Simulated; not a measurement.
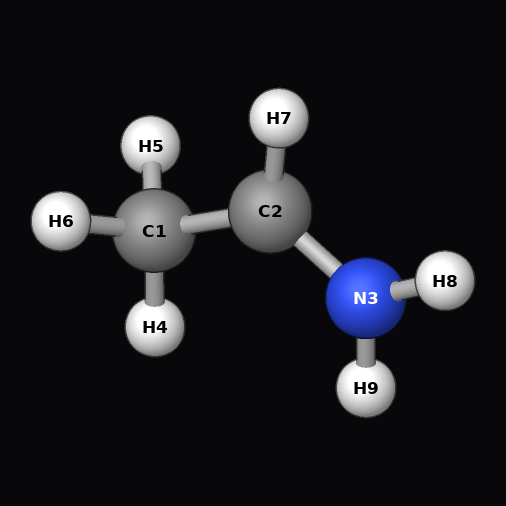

The questions are on Mulliken charges. State: charge +1, singlet. Computed geometry: PBE0-D4/def2-TZVP optimisation. No frequency run is at hand to confirm it as a minimum. Method: RKS PBE0-D4/def2-TZVP.

List the Mulliken charges.

```
atom  value (e)
  C1      −0.35
  C2       0.12
  N3      −0.23
  H4       0.17
  H5       0.21
  H6       0.21
  H7       0.22
  H8       0.32
  H9       0.31
```

Mulliken values depend strongly on the basis set and can even reverse the polarity of a bond.

The PBE0-D4/def2-TZVP relaxation behind this (9 atoms in its input) took 38 s on 2 threads of Arm Neoverse V1. The host was shared with other jobs. The program was a development build.
